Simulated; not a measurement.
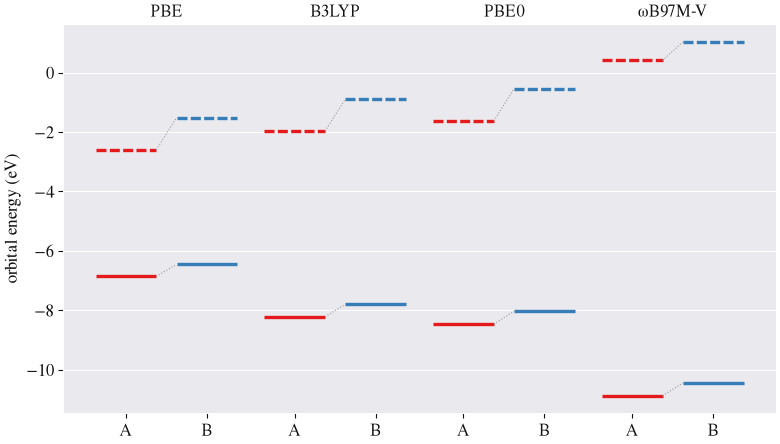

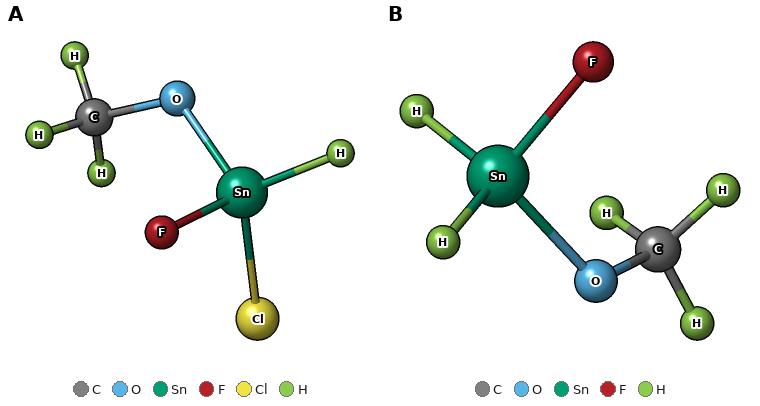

One change: A, CH₄ClFOSn (SMILES C[O][Sn@@H]([F])[Cl]), becomes B, CH₅FOSn (SMILES C[O][SnH2][F]). Cl on Sn is replaced by H. HOMO (solid) and LUMO (dashed) computed in def2-TZVPP at PBE0-D4/def2-TZVP geometries, both minima by their frequencies, gas phase. Empty levels above zero depend strongly on the basis.

What does the change do to HOMO and LUMO?

PBE: the HOMO rises by 0.41 eV, the LUMO rises by 1.08 eV, and the separation goes from 4.26 to 4.94 eV. B3LYP: the HOMO rises by 0.42 eV, the LUMO rises by 1.07 eV, and the separation goes from 6.25 to 6.90 eV. PBE0: the HOMO rises by 0.43 eV, the LUMO rises by 1.08 eV, and the separation goes from 6.84 to 7.49 eV. ωB97M-V: the HOMO rises by 0.43 eV, the LUMO rises by 0.62 eV, and the separation goes from 11.29 to 11.48 eV.

Do the functionals agree on the effect?

They agree on the direction for both levels; the HOMO shift lies between 0.41 and 0.43 eV and the LUMO shift between 0.62 and 1.08 eV, while the separations themselves differ by up to 7.0 eV between functionals.

Known limits of this run: core potentials past krypton; spin-orbit coupling is left out, and with Sn it can shift these values; one conformer of each flexible molecule.
